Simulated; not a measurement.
# Bands of 1T-SnS₂ bilayer along high-symmetry lines

1T-SnS₂ bilayer, a = 3.666 Å in the plane. The plot shows bands computed with PBE and spin–orbit coupling (a plane-wave cutoff of 420 eV and 12 × 12 × 1 k-points). Zero is the top of the valence band.

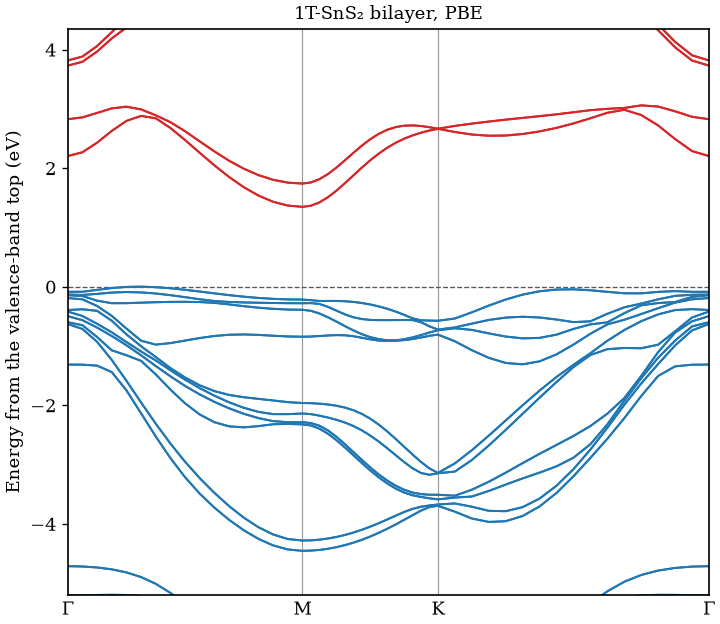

## Exercises

1. Where on the path is the highest filled state?
2. Where is the bottom of the conduction band?
3. Is the gap on this path direct, and how large is it?

## Answers

1. Between Γ and M (about 31 % of the way from Γ).
2. At M.
3. Indirect, 1.35 eV; the smallest vertical gap is 1.56 eV.

PBE as a rule gives too small a gap, so the measured one is probably larger.

The run (SCF and bands, PBE, spin-orbit, SnS2, 6 atoms, k-mesh 12×12×1, cutoff 420 eV) took 97 s on 4 threads of Arm Neoverse V1, shared host.
